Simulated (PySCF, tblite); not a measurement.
# C4H8AlBr: geometry, infrared bands and NMR shifts

Wanted: the infrared bands and NMR shifts of C4H8AlBr (`C=[C](CC)[AlH][Br]`), by calculation.

Programs: tblite 0.8.0 and PySCF 2.14.0, with density-fitted response routines of our own. Each step states its level of theory. These are calculated values for one molecule in the gas phase, unless marked as measured. Atoms are numbered from 0 throughout.

**1. Starting geometry**

14 atoms, charge 0, multiplicity 1; geometry from: force field or distance geometry start.

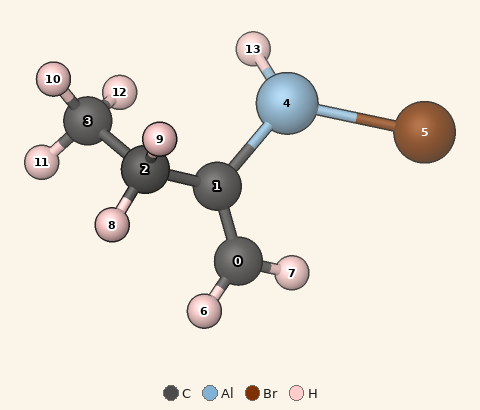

As it starts; carbon dark grey, aluminium light blue, bromine brown, hydrogen pink, atoms numbered.

**2. Optimising the geometry with GFN2-xTB**

The job: settings as JSON, then the geometry in Å.

```
{"job": {"kind": "relax", "xc": "GFN2-xTB", "basis": "xTB"}, "charge": 0, "multiplicity": 1}
C      1.128000    -1.299600    -0.362000
C      0.506800    -0.359500     0.357100
C     -0.892400    -0.574900     0.786500
C     -1.772000     0.551900     0.219000
Al     1.550300     1.233500     0.845200
Br     3.909500     0.992600     1.113000
H      0.650400    -2.212700    -0.683300
H      2.161800    -1.135900    -0.659700
H     -1.321700    -1.522800     0.359000
H     -0.973100    -0.647300     1.890500
H     -2.603700     0.788900     0.928500
H     -2.301500     0.146800    -0.680100
H     -1.151600     1.411700    -0.043500
H      1.108600     2.626900     0.187600
```

Command:

```console
> OMP_NUM_THREADS=1 python probes_run.py task.json out
```

One launch serves the whole session: the jobs run in the order shown.

The program printed:

```text
step      E/eV     max force
  0    -484.37829    2.013
  1    -484.55328    1.578
  2    -484.69654    1.057
  3    -484.75253    1.101
  4    -484.81067    0.947
  5    -484.84673    0.408
  6    -484.86150    0.367
  7    -484.87106    0.308
  8    -484.87794    0.201
  9    -484.88285    0.198
 10    -484.88663    0.161
 11    -484.89013    0.128
 12    -484.89370    0.168
 13    -484.89722    0.179
 14    -484.90081    0.154
 15    -484.90500    0.194
 16    -484.91024    0.266
 17    -484.91606    0.251
 18    -484.92117    0.164
 19    -484.92534    0.185
 20    -484.92943    0.186
 21    -484.93424    0.226
 22    -484.93984    0.235
 23    -484.94595    0.226
 24    -484.95261    0.214
 25    -484.95996    0.202
 26    -484.96767    0.259
 27    -484.97426    0.274
 28    -484.97898    0.193
 29    -484.98223    0.142
 30    -484.98406    0.121
 31    -484.98497    0.099
 32    -484.98611    0.077
 33    -484.98741    0.095
 34    -484.98903    0.127
 35    -484.99156    0.135
 36    -484.99390    0.131
 37    -484.99574    0.143
 38    -484.99741    0.133
 39    -484.99985    0.144
 40    -485.00301    0.141
 41    -485.00592    0.126
 42    -485.00837    0.162
 43    -485.01133    0.172
 44    -485.01463    0.170
 45    -485.01769    0.228
 46    -485.01965    0.251
 47    -485.02254    0.168
 48    -485.02494    0.085
 49    -485.02662    0.092
 50    -485.02774    0.105
 51    -485.02860    0.108
 52    -485.02992    0.082
 53    -485.03138    0.094
 54    -485.03256    0.094
 55    -485.03351    0.083
 56    -485.03459    0.072
 57    -485.03600    0.085
 58    -485.03725    0.065
 59    -485.03793    0.065
 60    -485.03826    0.055
 61    -485.03855    0.046
 62    -485.03916    0.056
 63    -485.03983    0.068
 64    -485.04059    0.065
 65    -485.04128    0.073
 66    -485.04204    0.074
 67    -485.04287    0.076
 68    -485.04374    0.082
 69    -485.04445    0.068
 70    -485.04494    0.069
 71    -485.04534    0.058
 72    -485.04570    0.052
 73    -485.04599    0.040
 74    -485.04619    0.043
 75    -485.04638    0.030
 76    -485.04659    0.035
 77    -485.04679    0.037
 78    -485.04701    0.039
 79    -485.04731    0.044
 80    -485.04777    0.059
 81    -485.04830    0.066
 82    -485.04869    0.040
 83    -485.04888    0.031
 84    -485.04900    0.026
 85    -485.04919    0.031
 86    -485.04940    0.035
 87    -485.04956    0.025
 88    -485.04966    0.021
 89    -485.04974    0.020
 90    -485.04982    0.018
 91    -485.04989    0.012
 92    -485.04992    0.012
 93    -485.04994    0.011
 94    -485.04995    0.012
 95    -485.04998    0.010
```

Relaxation path: (not every step is listed)

```
step  energy from step 0 (eV)  largest force (eV/Å)
   0                   0.0000                2.0132
   1                  -0.1750                1.5778
   2                  -0.3183                1.0571
   3                  -0.3742                1.1013
   4                  -0.4324                0.9470
   5                  -0.4684                0.4077
   6                  -0.4832                0.3668
   7                  -0.4928                0.3078
   8                  -0.4997                0.2013
  16                  -0.5319                0.2664
  24                  -0.5743                0.2144
  32                  -0.6078                0.0774
  40                  -0.6247                0.1406
  48                  -0.6467                0.0846
  56                  -0.6563                0.0718
  64                  -0.6623                0.0645
  72                  -0.6674                0.0525
  80                  -0.6695                0.0586
  88                  -0.6714                0.0214
  90                  -0.6715                0.0177
  91                  -0.6716                0.0121
  92                  -0.6716                0.0124
  93                  -0.6716                0.0114
  94                  -0.6717                0.0124
  95                  -0.6717                0.0102
```

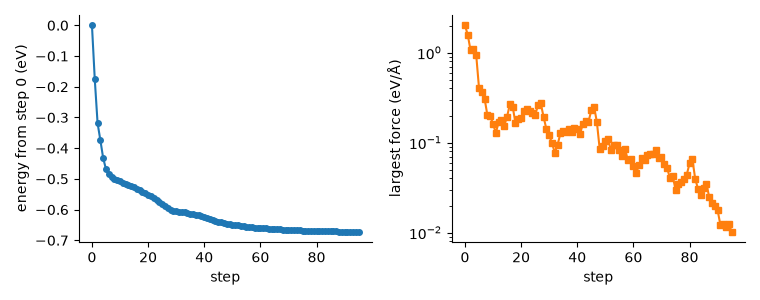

Energy and force, step by step.

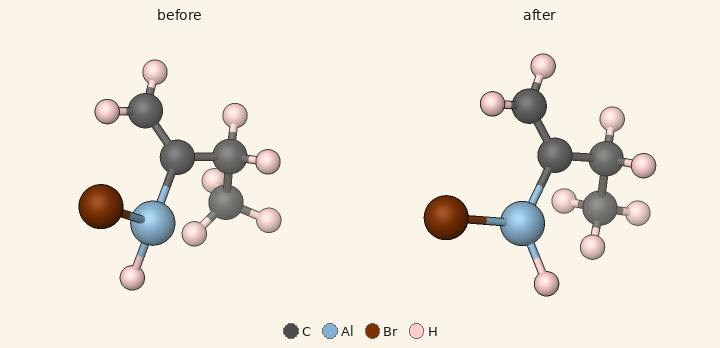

Before and after, at one scale.

Close pairs (by a distance rule), those that changed most:

```
   bond  before (Å)  after (Å)  change (Å)
Al4–Br5       2.387      2.257      -0.130
Al4–H13       1.603      1.538      -0.064
 C3–H10       1.119      1.088      -0.031
  C2–H8       1.125      1.094      -0.031
 C3–H11       1.119      1.089      -0.030
  C1–C2       1.479      1.508      +0.028
 C1–Al4       1.966      1.984      +0.018
  C2–H9       1.109      1.095      -0.015
```

The next job starts from the end point, and lists it.

**3. Infrared spectrum with GFN2-xTB**

The job: settings as JSON, then the geometry in Å.

```
{"job": {"kind": "ir", "xc": "GFN2-xTB", "basis": "xTB"}, "charge": 0, "multiplicity": 1}
C      1.179015    -1.505489    -0.171209
C      0.501962    -0.469874     0.332036
C     -0.957297    -0.576805     0.696232
C     -1.720453     0.635678     0.174333
Al     1.514539     1.219993     0.567552
Br     3.701337     1.365075     0.030108
H      0.732018    -2.476162    -0.346114
H      2.229011    -1.424527    -0.429303
H     -1.389794    -1.499868     0.299327
H     -1.041153    -0.608825     1.787142
H     -2.759938     0.612619     0.493182
H     -1.693293     0.661263    -0.914002
H     -1.257353     1.551452     0.552122
H      0.960721     2.514998     1.186453
```

The program printed:

```text
mode    cm-1     km/mol
  1      28.1      0.45
  2      49.7      1.02
  3      95.1      4.77
  4     134.4      5.87
  5     181.0      0.47
  6     249.4      3.62
  7     315.9     12.97
  8     379.2     20.45
  9     454.6     27.09
 10     485.9     66.74
 11     579.0      8.46
 12     669.5    436.51
 13     689.3     28.09
 14     824.0      8.59
 15     898.0      7.39
 16     911.0     19.22
 17    1011.2      2.36
 18    1068.2      4.23
 19    1086.7      1.17
 20    1187.7      0.72
 21    1234.9      1.00
 22    1307.7      4.73
 23    1400.3      3.92
 24    1407.3      5.69
 25    1469.8      0.70
 26    1478.9      4.63
 27    1494.0      2.91
 28    1625.0      0.70
 29    1814.4    328.36
 30    2935.2     23.82
 31    2951.0     20.00
 32    2964.2     72.20
 33    3014.3     24.96
 34    3018.7     31.18
 35    3034.5     35.66
 36    3039.3     79.17
```

The strongest bands and the atoms that carry them (share of the mass-weighted mode):

```
cm⁻¹  km/mol                        atoms
 486    66.7  H13 38 %, C1 28 %, Al4 14 %
 670   436.5           H13 71 %, Al4 18 %
 689    28.1             H7 46 %, H6 30 %
1814   328.4                     H13 96 %
2964    72.2            H12 74 %, H8 19 %
3019    31.2                     H11 90 %
3034    35.7                     H10 91 %
3039    79.2                      H6 82 %
```

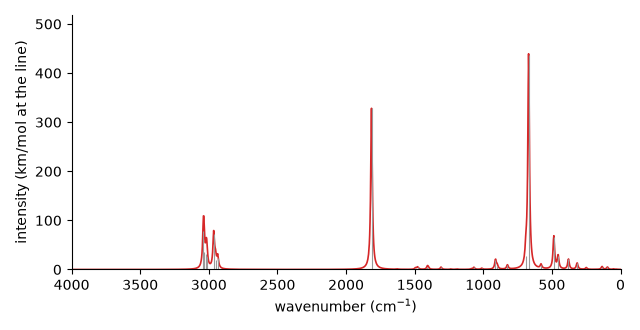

The infrared spectrum from these modes, unscaled. Lines are broadened to a width of 14 cm⁻¹ (Lorentzian).

**4. Shielding tensors: PBE0/pcSseg-1**

Settings changed since step 3:

```diff
@@ -1,2 +1,2 @@
-{"job": {"kind": "ir", "xc": "GFN2-xTB", "basis": "xTB"}, "charge": 0, "multiplicity": 1}
+{"job": {"kind": "nmr", "xc": "PBE0", "basis": "pcSseg-1"}, "charge": 0, "multiplicity": 1}
 C      1.179015    -1.505489    -0.171209
```

Level: GIAO PBE0/pcSseg-1 NMR shielding, non-relativistic, gas phase.

The program printed:

```text
coarse grid: 54184 points
cycle   1  E = -2972.9026902820  dE = -8.145e-01  |g| = 7.672e-01  |ddm| = 3.365e+00
cycle   2  E = -2972.8986695704  dE =  4.021e-03  |g| = 5.169e-01  |ddm| = 8.097e-01
cycle   3  E = -2972.9486854105  dE = -5.002e-02  |g| = 1.653e-01  |ddm| = 5.898e-01
cycle   4  E = -2972.9557523874  dE = -7.067e-03  |g| = 4.467e-02  |ddm| = 1.790e-01
cycle   5  E = -2972.9561524051  dE = -4.000e-04  |g| = 1.843e-02  |ddm| = 5.006e-02
cycle   6  E = -2972.9562374482  dE = -8.504e-05  |g| = 2.153e-03  |ddm| = 1.537e-02
cycle   7  E = -2972.9562383793  dE = -9.311e-07  |g| = 8.648e-04  |ddm| = 2.719e-03
final grid: 112776 points
cycle   8  E = -2972.9562296688  dE =  6.546e-08  |g| = 1.055e-03  |ddm| = 1.989e-03
cycle   9  E = -2972.9562294562  dE =  2.126e-07  |g| = 1.383e-03  |ddm| = 2.177e-03
cycle  10  E = -2972.9562299512  dE = -4.951e-07  |g| = 1.709e-04  |ddm| = 1.289e-03
cycle  11  E = -2972.9562299589  dE = -7.662e-09  |g| = 1.450e-05  |ddm| = 1.455e-04
cycle  12  E = -2972.9562299590  dE = -5.730e-11  |g| = 3.664e-06  |ddm| = 1.730e-05
converged SCF energy = -2972.9562299590

GIAO shielding tensors (ppm)
atom      isotropic    diamagn.    paramagn.     s11        s22        s33       span
  0 C       43.694     252.472    -208.778    -74.174     54.835    150.420    224.594
  1 C       17.773     258.351    -240.579    -86.352    -15.571    155.241    241.594
  2 C      149.212     245.351     -96.139    135.322    142.177    170.138     34.816
  3 C      167.557     248.730     -81.174    154.510    165.206    182.954     28.443
  4 Al     328.387     795.775    -467.388    281.598    344.460    359.103     77.505
  5 Br    2598.618    3125.346    -526.728   2136.887   2797.561   2861.406    724.519
  6 H       25.183      30.837      -5.654     22.474     24.682     28.392      5.918
  7 H       25.379      30.616      -5.237     22.372     24.026     29.739      7.367
  8 H       29.445      31.022      -1.577     25.483     28.874     33.976      8.493
  9 H       29.073      29.779      -0.706     25.675     27.755     33.790      8.115
 10 H       30.282      28.771       1.511     25.936     27.370     37.540     11.605
 11 H       30.743      30.736       0.007     27.624     28.821     35.785      8.161
 12 H       29.897      31.065      -1.167     25.431     29.285     34.975      9.544
 13 H       26.090      28.636      -2.546     21.267     25.626     31.377     10.110
```

It took 28 s on 1 thread of Arm Neoverse V2, shared host; peak memory 0.74 GiB.

Shifts follow as δ = σ(reference) − σ, with reference shieldings (ppm) from runs at the same level and on the same kind of geometry: ¹H TMS 31.72, ¹³C TMS 186.9, ²⁷Al AlH4- 490.0, ⁷⁹Br HBr 2622. The references are single molecules in the gas phase. Shifts against hydride references such as AlH4− lie on their own scale. Atoms listed in one row are averaged.

```
        atoms                               environment  σ (ppm)  δ (ppm)
           C1           fully substituted alkene carbon     17.8    169.2
           C0                      terminal =CH2 carbon     43.7    143.2
           C2                           allylic sp3 CH2    149.2     37.7
           C3                             methyl carbon    167.6     19.4
           H6        hydrogen on a terminal =CH2 carbon    25.18     6.53
           H7        hydrogen on a terminal =CH2 carbon    25.38     6.34
          H13  hydrogen on an aluminium bonded to C, Br    26.09     5.63
       H8, H9            hydrogen on an allylic sp3 CH2    29.26     2.46
H10, H11, H12               hydrogen on a methyl carbon    30.31     1.41
          Al4              aluminium bonded to C, Br, H    328.4    161.6
          Br5                      bromine bonded to Al     2599       23
```

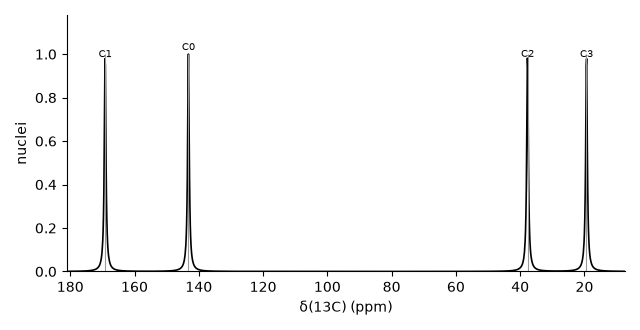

¹³C lines at the computed shifts, without couplings. Lines are broadened to a width of 0.60 ppm (Lorentzian).

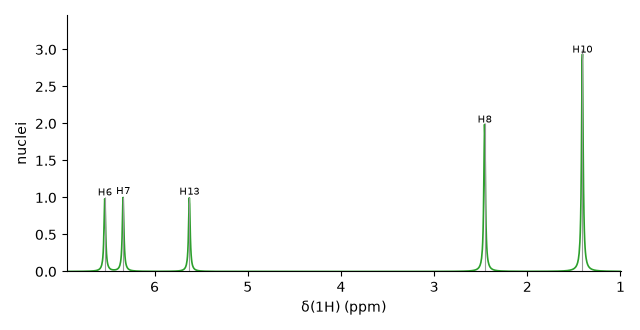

¹H lines at the computed shifts, without couplings. Lines are broadened to a width of 0.02 ppm (Lorentzian).

The run also stored atomic charges by several schemes (e):

```
atoms  Mulliken    IAO  Hirshfeld  ESP fit
   C0     -0.07  -0.28      -0.10    -0.57
   C1     -0.61  -0.31      -0.14    -0.07
   C2     -0.14  -0.25      -0.07     0.15
   C3     -0.30  -0.41      -0.12    -0.22
  Al4      0.89   0.76       0.48     0.65
  Br5     -0.40  -0.29      -0.18    -0.27
```

ESP fit charges:

C0 -0.57; C1 -0.07; C2 0.15; C3 -0.22; Al4 0.65; Br5 -0.27; H6 0.23; H7 0.18; H8 0.00; H9 -0.01; H10 0.05; H11 0.06; H12 0.06; H13 -0.24

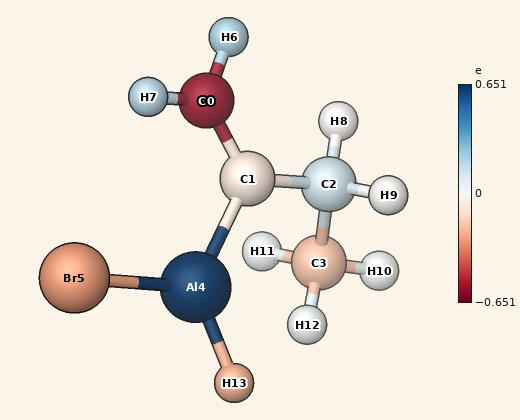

ESP fit charges, as colours on the atoms.

Mayer bond orders: C0–C1 1.95, C1–C2 0.98, C2–C3 1.04, C1–Al4 0.85, Al4–Br5 0.96.

The fields below are evaluated on a grid from the run's orbitals.

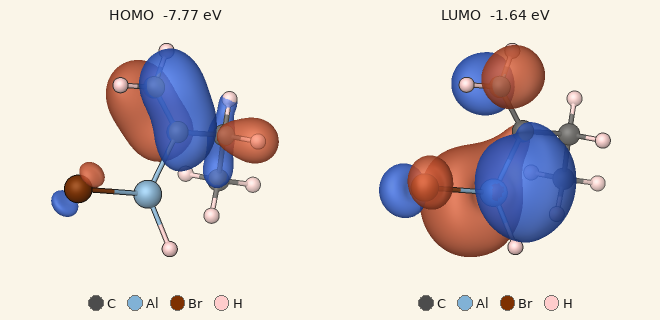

Frontier orbitals at PBE0/pcSseg-1; each surface holds 70 % of the orbital's density, blue and red mark the sign.

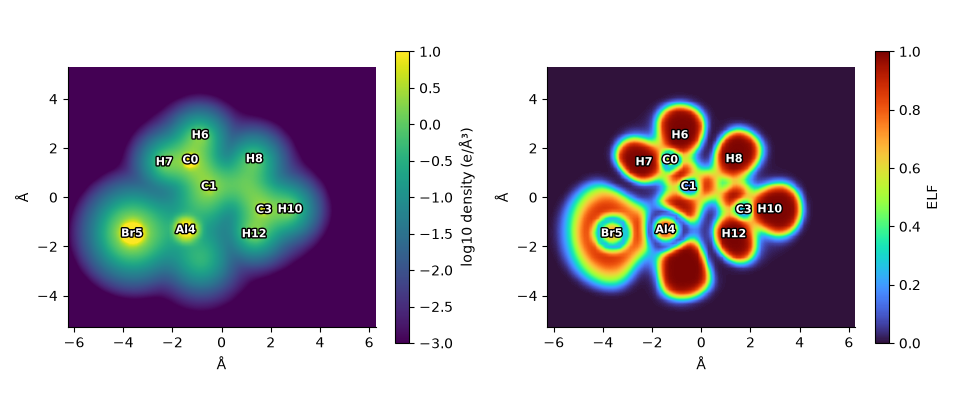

Density (left) and ELF (right) in a plane through or near 10 of the atoms.

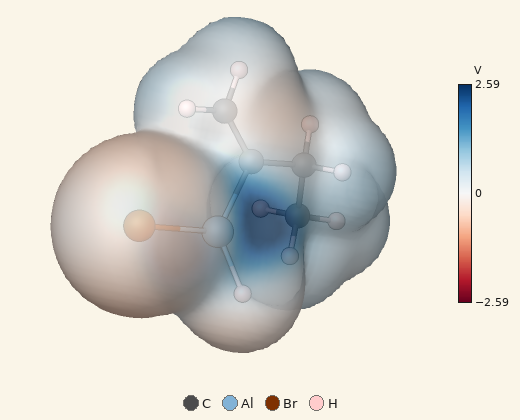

Electrostatic potential on the surface of density 0.002 e/bohr³; red is low, blue high. It runs from -0.61 V near Br5 to 2.59 V near Al4.

**5. Outcome**

| quantity | value |
| --- | --- |
| strongest single infrared mode (GFN2-xTB) | 670 cm⁻¹, 437 km/mol |
| zero-point energy (GFN2-xTB) | 65.0 kcal/mol |
| ¹³C shifts against TMS (PBE0/pcSseg-1) | 169.2, 143.2, 37.7, 19.4 ppm |
| ¹H shifts against TMS (PBE0/pcSseg-1, means over atoms taken as alike) | 6.53, 6.34, 5.63, 2.46, 1.41 ppm |
| ²⁷Al shifts against AlH4- (PBE0/pcSseg-1) | 161.6 ppm |
| ⁷⁹Br shifts against HBr (PBE0/pcSseg-1) | 23 ppm |
| surface potential, least and greatest | -0.61 V and 2.59 V |

What this shows: Over 95 steps the energy fell by 0.672 eV; of the close pairs, Al4–Br5 changed most, 2.387 to 2.257 Å. All 36 modes are real, so the xTB geometry is a minimum. The strongest single mode, at 670 cm⁻¹, moves mainly H13. GFN2-xTB is a fitted tight-binding method: band positions and strengths are rough. Its intensities can rank the bands wrongly. At PBE0/pcSseg-1: The largest span, 725 ppm, is at Br5, where the paramagnetic term is -527 ppm. By nearest atom (PBE0/pcSseg-1), the HOMO sits on C0, C1 about 34 % each and the LUMO on Al4 46 %; C0 13 %. Spin-orbit coupling is left out, which matters for shieldings and couplings at and beside the heavy atoms.
